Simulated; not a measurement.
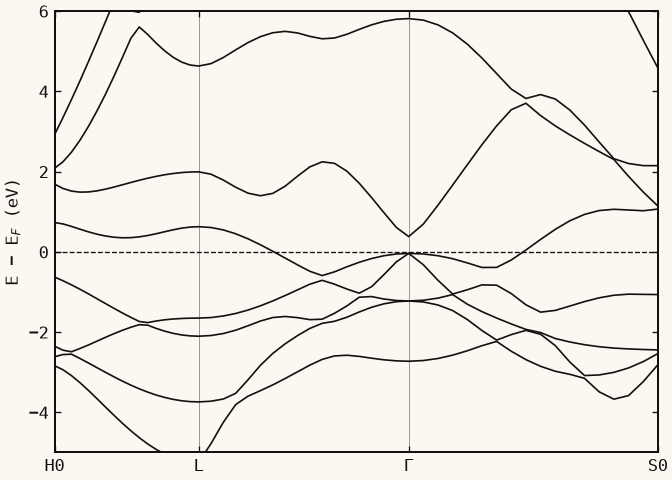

(Drawn from a calculation with the program.)

Band structure. Energies are counted from the Fermi level.

This input was run:

```
crystal:
  lattice:
    - [3.346423, 0.0, 0.0]
    - [-1.673211, 2.898094, 0.0]
    - [-1.673211, 0.966031, 4.112137]
  atoms:
    - { symbol: Os, position: [0.5, 0.5, 0.5] }
    - { symbol: Tl, position: [0.0, 0.0, 0.0] }
  symmetry: { tolerance: 0.0003 }
kpoints:
  mp_grid: { grid: [12, 12, 8], shift: [0, 0, 0] }
  band_path:
    path:
      - [0.7034588, -0.40691761, -0.2034588]
      - [0.5, 0.0, 0.0]
      - [0.0, 0.0, 0.0]
      - [0.7034588, -0.3517294, -0.3517294]
    npoints: 17
magnetization:
  spin_polarized: false
scf:
  occupations: { method: fermi_dirac }
  lower_state_search: "off"
  max_iter: 200
hamiltonian:
  pseudopotentials: { kind: paw }
  xc: r2scan
basis:
  ecutwfc: 500
  fft_grid_basis: typed
output:
  forces: true
  stress: true
  eigenvalues: true
  bader: true
  populations: true
  elf: true
  write_potential: true
  volumetric_format: npy
  dos:
    e_range: [-12, 8]
    de: 0.05
    projected: { site_lists: { Os: [Os], Tl: [Tl] } }
checkpoint:
  read: saved_state
```

**Is there a gap at the Fermi level?**

A metal: 1 band crosses the Fermi level along this path.

**On which lines of the path do bands cross the Fermi level?**

Bands cross the Fermi level on L–Γ and Γ–S0, and not on H0–L.

**Which levels at H0 lie nearest to the Fermi level?**

At H0 the nearest levels lie 0.63 eV below and 0.73 eV above the Fermi level.

The structure was built from a prototype or by substitution, so it need not be a known phase. The cell is at −10 GPa in this functional. Spin-orbit coupling is left out, which matters for Tl and Os.

Time and hardware: the run behind this (2 atoms in its input) took 34 s (wall time) on one thread (processor not recorded). The program was a development build.
